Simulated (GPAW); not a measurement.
# A Rh chain with a Cl atom on top of one atom: converging a transmission, part 5 of 5

Wanted: a convergence study of zero-bias transport through a Rh chain with a Cl atom on top of one atom, with run times.

GPAW 26.7.0; GPAW LCAO, PAW setups; Landauer transmission from Green's functions with principal layers (ASE), zero bias.

So far, conductance (G₀): step 2 (base settings) 3.16; step 12 (energies [-3, 3, 0.0125] eV) 3.10; step 14 (SCF mesh 1×1×1) 3.22; step 15 (SCF mesh 1×1×2) 3.16; step 18 (varying the density threshold: conv = 0.1) 2.69.

### Step 19. Density threshold: conv = 0.01

Input file run.py:

```python
import json
import numpy as np
from ase import Atoms
from ase.transport.calculators import TransportCalculator
from gpaw import GPAW, FermiDirac
from gpaw.lcao.tools import get_lcao_hamiltonian
from scipy.linalg import eigh

# The junction with lead layers at both ends, along the third cell vector
device = Atoms(
    ['Rh', 'Rh', 'Rh', 'Rh', 'Rh', 'Rh', 'Rh', 'Rh', 'Cl', 'Rh', 'Rh', 'Rh', 'Rh', 'Rh', 'Rh', 'Rh'],
    positions=[
        [4.50000, 4.50000, 1.15000],
        [4.50000, 4.50000, 3.45000],
        [4.50000, 4.50000, 5.75000],
        [4.50000, 4.50000, 8.05000],
        [4.50000, 4.50000, 10.35000],
        [4.50000, 4.50000, 12.65000],
        [4.50000, 4.50000, 14.95000],
        [4.50000, 4.50000, 17.25000],
        [6.44080, 4.50000, 17.25000],
        [4.50000, 4.50000, 19.55000],
        [4.50000, 4.50000, 21.85000],
        [4.50000, 4.50000, 24.15000],
        [4.50000, 4.50000, 26.45000],
        [4.50000, 4.50000, 28.75000],
        [4.50000, 4.50000, 31.05000],
        [4.50000, 4.50000, 33.35000]],
    cell=[[9.0, 0.0, 0.0], [0.0, 9.0, 0.0], [0.0, 0.0, 34.5]],
    pbc=True)

# One principal layer of the lead: the first 5 atoms of the device
lead = Atoms(
    ['Rh', 'Rh', 'Rh', 'Rh', 'Rh'],
    positions=[
        [4.50000, 4.50000, 1.15000],
        [4.50000, 4.50000, 3.45000],
        [4.50000, 4.50000, 5.75000],
        [4.50000, 4.50000, 8.05000],
        [4.50000, 4.50000, 10.35000]],
    cell=[[9.0, 0.0, 0.0], [0.0, 9.0, 0.0], [0.0, 0.0, 11.5]],
    pbc=True)

settings = dict(mode='lcao', basis='dzp', xc='PBE', h=0.2,
                occupations=FermiDirac(0.1), maxiter=250,
                mixer=dict(beta=0.1, nmaxold=8, weight=100.0),
                convergence=dict(density=0.01))
energies = np.arange(-3, 3 + 1e-9, 0.075)
eta = 0.0001
n1, n2 = 1, 1
# k and -k transmit alike, so half of the mesh across the current serves
mesh = [(i, j) for i in range(n1) for j in range(n2) if (i, j) <= (-i % n1, -j % n2)]
weights = np.array([1 if (i, j) == (-i % n1, -j % n2) else 2 for i, j in mesh]) / (n1 * n2)


def ground_state(atoms, size, txt):
    atoms.calc = GPAW(kpts={'size': size, 'gamma': True}, symmetry={'tolerance': 1e-3}, txt=txt, **settings)
    atoms.get_potential_energy()
    return atoms.calc.get_fermi_level()


def blocks(atoms, fermi, points, nz, cells):
    """H - E_F S and S between cell 0 and the cells above it, at each point across the current."""
    kz = np.arange(nz) / nz
    calc = atoms.calc.fixed_density(kpts=[(*k, z) for k in points for z in kz], symmetry='off', txt=None)
    H, S = get_lcao_hamiltonian(calc)
    H = (H - fermi * S).reshape(len(H), len(points), nz, *S.shape[1:])
    S = S.reshape(H.shape[1:])
    phases = [np.exp(-2j * np.pi * kz * R) / nz for R in cells]
    return [(np.einsum('skzij,z->ksij', H, p), np.einsum('kzij,z->kij', S, p)) for p in phases]


def pair(a, b):
    return np.block([[a, b], [b.T.conj(), a]])


def count_channels(h, s, cells, nk=240):
    """Half the number of times that the lead's bands cross each energy, unfolded to its shortest repeat."""
    b = len(h) // cells
    bands = []
    for k in (np.arange(nk + 1) + 0.5) / nk:
        hk, sk = h[:b, :b].copy(), s[:b, :b].copy()
        for R in range(1, cells):
            phase, block = np.exp(2j * np.pi * k * R), slice(R * b, (R + 1) * b)
            hk += h[:b, block] * phase + (h[:b, block] * phase).T.conj()
            sk += s[:b, block] * phase + (s[:b, block] * phase).T.conj()
        bands.append(eigh(hk, sk, eigvals_only=True))
    below = np.array(bands)[:, :, None] < energies
    return (below[1:] != below[:-1]).sum((0, 1)) / 2


fermi_lead = ground_state(lead, (1, 1, 10), 'lead.txt')
fermi_device = ground_state(device, (1, 1, 3), 'device.txt')
T, channels, eigen, tail, misfit, shifts = [], [], [], 0.0, 0.0, []
for first in range(0, len(mesh), 434):
    points = [(i / n1, j / n2) for i, j in mesh[first:first + 434]]
    (H0k, S0k), (H1k, S1k), (H2k, _) = blocks(lead, fermi_lead, points, 5, range(3))
    [(Hk, Sk)] = blocks(device, fermi_device, points, 2, [0])
    tail = max(tail, abs(H2k).max())
    for H0, S0, H1, S1, H, S in zip(H0k, S0k, H1k, S1k, Hk, Sk):
        n = len(S0)
        # Shift the lead onto the potential of the device's first layer
        shift = ((H[:, 0, 0] - H0[:, 0, 0]) / S0[0, 0]).real.mean()
        shifts.append(shift)
        misfit = max(misfit, abs(H[:, :n, :n] - H0 - shift * S0).max())
        Tk, Ck, Ek = [], [], []
        for s in range(len(H)):
            t = s % len(H0)  # a lead without moments serves both spins
            h1, s1 = pair(H0[t] + shift * S0, H1[t] + shift * S1), pair(S0, S1)
            leads = dict(h1=h1, s1=s1, energies=energies, eta=eta, eta1=eta, eta2=eta)
            calc = TransportCalculator(h=H[s], s=S, eigenchannels=0, **leads)
            Tk.append(calc.get_transmission())
            Ck.append(count_channels(h1, s1, 10))
        T.append(Tk)
        channels.append(Ck)
        eigen.append(Ek)
T, channels = np.array(T), np.array(channels)
mean, open_channels = np.einsum('kse,k->se', T, weights), np.einsum('kse,k->se', channels, weights)

print(f'basis functions: device {len(S)}, principal layer {n}')
print(f'Fermi level: lead {fermi_lead:.4f} eV, device {fermi_device:.4f} eV; lead shifted by {np.mean(shifts):.4f} eV')
print(f'largest coupling past the next layer {tail:.2e} eV, largest misfit of the first layer {misfit:.3f} eV')
print('  E-E_F (eV)   ' + 'T (one spin)  channels')
for e, t, c in zip(energies, mean.T, open_channels.T):
    print(f'{e:10.3f}  ', *[f'{x:11.4e}' for x in t], *[f'{x:9.4f}' for x in c])

kT = 8.617333e-5 * 300
fine = np.linspace(energies[0], energies[-1], 4001)
both = np.exp(np.interp(fine, energies, np.log(np.maximum(mean.sum(0) * 2 / len(mean), 1e-30))))
fermi = lambda mu: 1 / (1 + np.exp(np.clip((fine - mu) / kT, -200, 200)))
slope = fermi(0) * (1 - fermi(0)) / kT
G = np.trapezoid(both * slope, fine) / 2
seebeck = -np.trapezoid(both * slope * fine, fine) / (2 * G * 300) * 1e6
print(f'conductance at 300 K: {G:.5g} G0 a cell; thermopower {seebeck:.4g} uV/K')
bias = [0.1, 0.2, 0.5, 1.0, 1.5, 2.0]
current = [38.74 * np.trapezoid(both * (fermi(V / 2) - fermi(-V / 2)), fine) for V in bias]
for V, I in zip(bias, current):
    print(f'current from the zero-bias T(E) at {V} V: {I:.5g} uA')
zero = abs(energies).argmin()
json.dump(dict(energies=energies.tolist(), T=mean.tolist(), channels=open_channels.tolist(), G=G, seebeck=seebeck,
               bias=bias, current=current, tail=tail, misfit=misfit, shift=np.mean(shifts), n_device=len(S), n_lead=n,
               fermi=[fermi_lead, fermi_device], energy=device.get_potential_energy(),
               moments=device.get_magnetic_moments().tolist(), mesh=mesh, weights=weights.tolist(),
               T_k=T[:, :, zero].tolist(), eigen=np.array(eigen[0]).tolist()), open('result.json', 'w'))
```

Command:

```bash
> OMP_NUM_THREADS=1 OPENBLAS_NUM_THREADS=2 python run.py
```

What it wrote:

```text
basis functions: device 418, principal layer 135
Fermi level: lead -3.7247 eV, device -3.6605 eV; lead shifted by 0.0177 eV
largest coupling past the next layer 2.07e-04 eV, largest misfit of the first layer 0.129 eV
  E-E_F (eV)   T (one spin)  [channel counts left out]
    -3.000    2.0073e+00
    -2.925    2.0018e+00
    -2.850    1.9945e+00
    -2.775    1.9864e+00
    -2.700    1.9784e+00
    -2.625    1.9714e+00
    -2.550    1.9674e+00
    -2.475    1.9588e+00
    -2.400    1.9696e+00
    -2.325    1.9877e+00
    -2.250    2.0216e+00
    -2.175    2.0763e+00
    -2.100    2.1548e+00
    -2.025    2.2566e+00
    -1.950    2.3758e+00
    -1.875    2.5021e+00
[...]
2.475    9.9380e-01
     2.550    9.8748e-01
     2.625    9.8053e-01
     2.700    9.7338e-01
     2.775    9.6604e-01
     2.850    9.5800e-01
     2.925    9.4697e-01
     3.000    1.5199e+00
conductance at 300 K: 3.0383 G0 a cell; thermopower 4.563 uV/K
current from the zero-bias T(E) at 0.1 V: 23.65 uA
current from the zero-bias T(E) at 0.2 V: 47.926 uA
current from the zero-bias T(E) at 0.5 V: 126.48 uA
current from the zero-bias T(E) at 1.0 V: 262.35 uA
current from the zero-bias T(E) at 1.5 V: 393.95 uA
current from the zero-bias T(E) at 2.0 V: 504.42 uA
```

Elapsed: 3.7 min, on 2 threads of Intel Xeon Platinum 8259CL at 2.50GHz (Skylake/Cascade Lake), shared host; peak memory 1.4 GiB.

Numbers from this step:

- conductance: 3.038 G₀
- largest misfit of the first principal layer: 0.1288 eV
- shift that aligns the lead: 0.01770 eV
- transmission at the Fermi level (one spin): 2.986

One spin. The transmission, zone mean by energy, zero at the Fermi level:

| energy (eV) | transmission, zone mean |
| --- | --- |
| -3.000 | 2.01 |
| -2.475 | 1.96 |
| -2.025 | 2.26 |
| -1.500 | 2.92 |
| -1.275 | 2.96 |
| -0.975 | 3.06 |
| -0.525 | 4.18 |
| -0.300 | 4.31 |
| 0.000 | 2.99 |
| 0.525 | 2.88 |
| 0.975 | 1.73 |
| 1.500 | 0.208 |
| 2.025 | 0.686 |
| 2.475 | 0.994 |
| 3.000 | 1.52 |

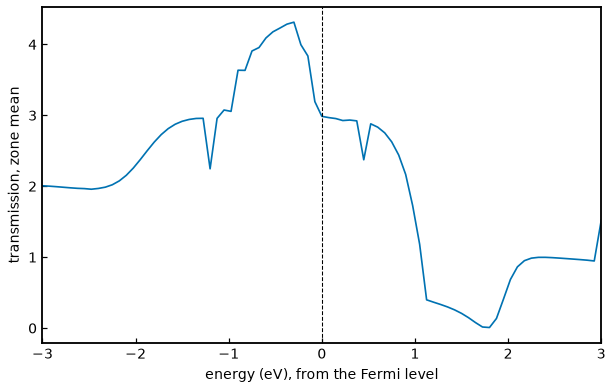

Transmission, zone mean against energy.

Not self-consistent under bias; the bias window is split evenly. Current through one cell, from the zero-bias transmission against bias:

| bias (V) | current through one cell, from the zero-bias transmission (mA) |
| --- | --- |
| 0.100 | 0.0236 |
| 0.200 | 0.0479 |
| 0.500 | 0.126 |
| 1.000 | 0.262 |
| 1.500 | 0.394 |
| 2.000 | 0.504 |

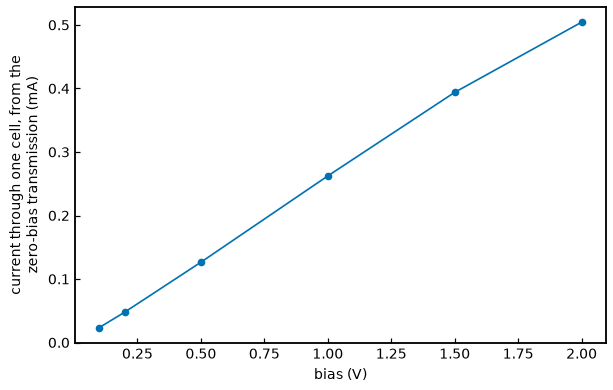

Current through one cell, from the zero-bias transmission, plotted against bias.

The conductance, 3.04 G₀, lies 3.9 % below that of the base run.

### Step 20. Varying the density threshold: conv = 0.001

Edit run.py of step 19 so:

```diff
@@ -46,3 +46,3 @@
                 mixer=dict(beta=0.1, nmaxold=8, weight=100.0),
-                convergence=dict(density=0.01))
+                convergence=dict(density=0.001))
 energies = np.arange(-3, 3 + 1e-9, 0.075)
```

What it wrote:

```text
basis functions: device 418, principal layer 135
Fermi level: lead -3.7263 eV, device -3.6527 eV; lead shifted by 0.0017 eV
largest coupling past the next layer 2.07e-04 eV, largest misfit of the first layer 0.044 eV
  E-E_F (eV)   T (one spin)  [channel counts left out]
    -3.000    2.0011e+00
    -2.925    1.9983e+00
    -2.850    1.9961e+00
[...]
2.925    9.4569e-01
     3.000    1.3810e+00
conductance at 300 K: 3.167 G0 a cell; thermopower 10.17 uV/K
current from the zero-bias T(E) at 0.1 V: 24.767 uA
current from the zero-bias T(E) at 0.2 V: 50.503 uA
current from the zero-bias T(E) at 0.5 V: 132.35 uA
current from the zero-bias T(E) at 1.0 V: 271.46 uA
current from the zero-bias T(E) at 1.5 V: 402.8 uA
current from the zero-bias T(E) at 2.0 V: 516.77 uA
```

The job ended after 4.7 min (2 threads; peak memory 1.4 GiB).

The conductance, 3.17 G₀, lies 0.2 % above that of the base run.

### Step 21. Density threshold: conv = 1e-06

Edit run.py of step 20 so:

```diff
@@ -46,3 +46,3 @@
                 mixer=dict(beta=0.1, nmaxold=8, weight=100.0),
-                convergence=dict(density=0.001))
+                convergence=dict(density=1e-06))
 energies = np.arange(-3, 3 + 1e-9, 0.075)
```

What it wrote:

```text
basis functions: device 418, principal layer 135
Fermi level: lead -3.7264 eV, device -3.6524 eV; lead shifted by 0.0011 eV
largest coupling past the next layer 2.07e-04 eV, largest misfit of the first layer 0.044 eV
  E-E_F (eV)   T (one spin)  [channel counts left out]
    -3.000    2.0021e+00
    -2.925    1.9994e+00
    -2.850    1.9970e+00
[...]
2.925    9.4557e-01
     3.000    1.3767e+00
conductance at 300 K: 3.1638 G0 a cell; thermopower 9.935 uV/K
current from the zero-bias T(E) at 0.1 V: 24.738 uA
current from the zero-bias T(E) at 0.2 V: 50.443 uA
current from the zero-bias T(E) at 0.5 V: 132.39 uA
current from the zero-bias T(E) at 1.0 V: 271.72 uA
current from the zero-bias T(E) at 1.5 V: 403.4 uA
current from the zero-bias T(E) at 2.0 V: 517.84 uA
```

The job ended after 8.5 min (2 threads; peak memory 1.4 GiB).

One spin. Transmission, zone mean against energy, zero at the Fermi level:

| energy (eV) | transmission, zone mean |
| --- | --- |
| -3.000 | 2.00 |
| -2.475 | 1.97 |
| -2.025 | 2.21 |
| -1.500 | 2.91 |
| -0.975 | 3.05 |
| -0.525 | 4.21 |
| 0.000 | 3.02 |
| 0.525 | 2.88 |
| 0.975 | 2.12 |
| 1.500 | 0.233 |
| 2.025 | 0.586 |
| 2.475 | 0.995 |
| 3.000 | 1.38 |

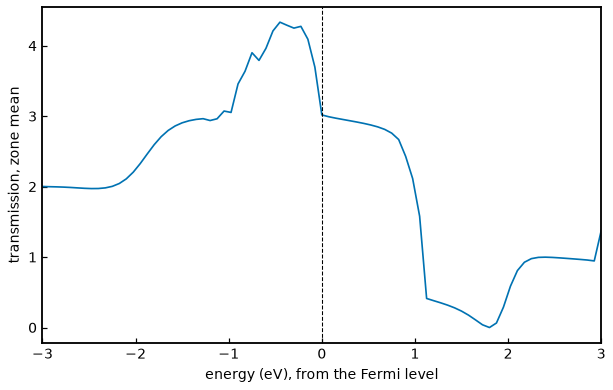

Transmission, zone mean, plotted against energy.

The conductance equals that of the base run to 0.2 %.

### Step 22. Convergence in the density threshold

The runs and the base run on one axis.

This step: convergence of the conductance (GPAW 26.7.0).

Conductance against log10 of the density threshold:

| log10 of the density threshold | conductance (G₀) |
| --- | --- |
| -6.00 | 3.16 |
| -4.00 | 3.16 |
| -3.00 | 3.17 |
| -2.00 | 3.04 |
| -1.00 | 2.69 |

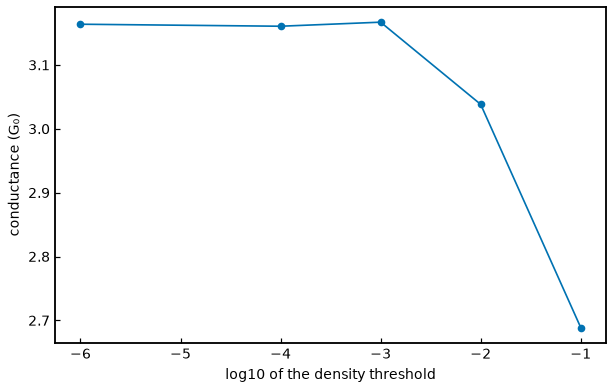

Conductance, plotted against log10 of the density threshold.

### Step 23. Outcome

| Quantity | Value |
| --- | --- |
| conductance at the base settings | 3.16 G₀ |
| range over the width of the vacuum box (5 to 13 Å) | 3.15 to 3.16 G₀ |
| range over the energy step (0.0125 to 0.2 eV) | 3.10 to 3.16 G₀ |
| range over the k-points along the junction cell (1 to 6) | 3.16 to 3.22 G₀ |
| range over the density threshold (1.0e-6 to 0.1) | 2.69 to 3.17 G₀ |

In words: At the base settings the conductance, averaged at 300 K, is 3.16 G₀. In the width of the vacuum box, no value tried moves the conductance by 3 %. In the energy step, no value tried moves the conductance by 3 %. In the k-points along the junction cell, no value tried moves the conductance by 3 %. In the density threshold, 0.001 already gives the conductance within 3 % of the finest value tried; currents at finite bias may need more. Over the ranges tried, the density threshold moves it most, counted as a ratio. The geometry was built from estimated bond lengths and not relaxed, so the numbers describe this model structure. The run had no spin polarisation, so a magnetic state, which chains and small molecules with open shells often have, wasn't tested. An evenly spaced straight chain is an idealisation: free chains tend to dimerise, zigzag or, where a band edge lies near the Fermi level, turn magnetic. The currents use the zero-bias T(E) throughout, which holds only while the bias is small against the distance to the nearest feature. Within about eight thermal energies of the Fermi level ln T(E) bends sharply from one computed energy to the next, or the lead's channel count changes, so the thermal averages, above all the thermopower, rest on an interpolation that may be rough.

[Logs are printed without paths, hosts, clocks, repeated set-up lines and the standing remarks that a program may print on its own settings, such as how far it seeks lower states.]

[Hosts, paths, dates, database ids (printed as entryN), source tags and the programs' standing remarks are cut or masked in the printed files.]
